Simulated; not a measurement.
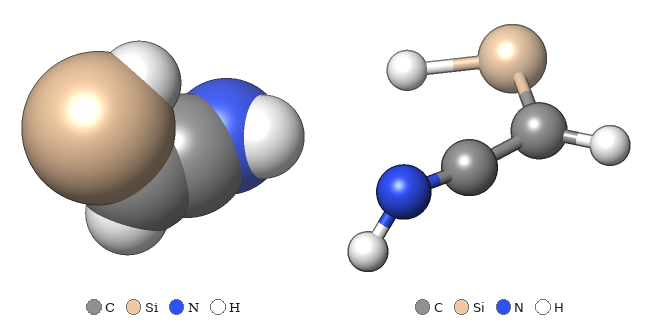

The same structure drawn twice, from different directions.

The geometry was computed by an optimisation with PBE-D4/def2-SVP. No frequency run is at hand to confirm it as a minimum.

Description:

The molecule is C2H3NSi. This geometry has C1 symmetry. Coordination: 1 C trigonal planar; 1 Si bent; 1 C linear; 1 N bent.

Timing: the calculation behind this (7 atoms in its input) took 26 s of wall time on 2 threads of Arm Neoverse V2. The host was shared, and the program was a development build.
